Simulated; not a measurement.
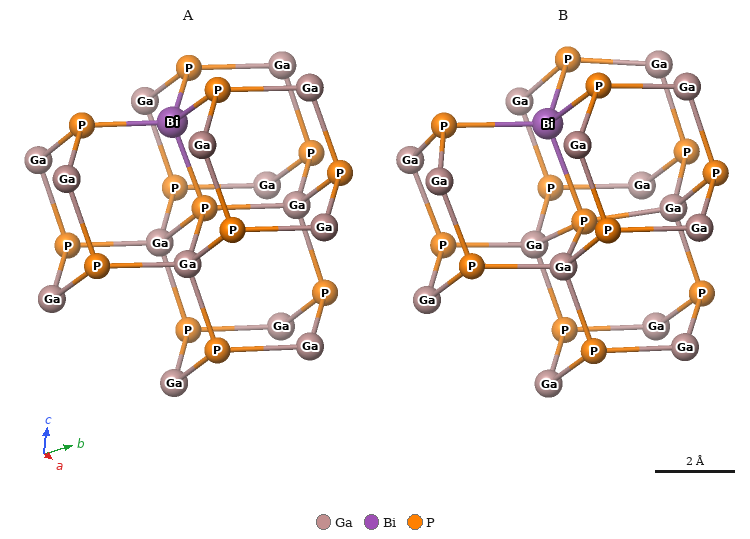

Two geometries of a defect cell of composition Ga63BiP64, drawn at one scale. One is the start of a relaxation, the other its converged end. A ball-and-stick model of the atoms within 5.0 Å of the atom that moves most (axes of the cell of the calculation (origin shifted)), seen slightly off an axis.

The calculation used DFT, PBEsol, PAW, plane waves. Set-up: plane-wave cutoff 420 eV; k-point mesh 1 × 1 × 1; mesh shifted by (0.25, 0.25, 0.25); no spin polarisation; atoms relaxed in a fixed cell; force threshold 0.03 eV/Å; at most 80 steps.

Question: Which one is relaxed?

Answer: Structure B is the relaxed one. The atoms of the start lie slightly off their symmetric places, so part of the fall in energy undoes that. The energy falls by 3.646 eV per cell of the calculation in 3 geometry steps. The largest force component goes from 3.3 to 0.026 eV/Å. The atom that moves furthest is a P atom (0.36 Å roughly along [1 1 −3]). Largest moves by element: P 0.36 Å, Ga 0.09 Å, Bi 0.04 Å. The cell doesn't change. Near-neighbour distances that change, for instance: Bi–P 2.329 → 2.687 Å, Bi–P 2.370 → 2.683 Å, Ga–P 2.409 → 2.315 Å, Ga–P 2.383 → 2.314 Å. Bond angles that change, for instance: Ga–P–Bi 109.1° → 100.5°, P–Ga–P 109.8° → 101.6°, Ga–P–Ga 108.2° → 115.1°. Cost: 19 s on 1 × NVIDIA GB300 Max-Q with 8 threads of Arm Neoverse-V2, peak memory 2.8 GiB.
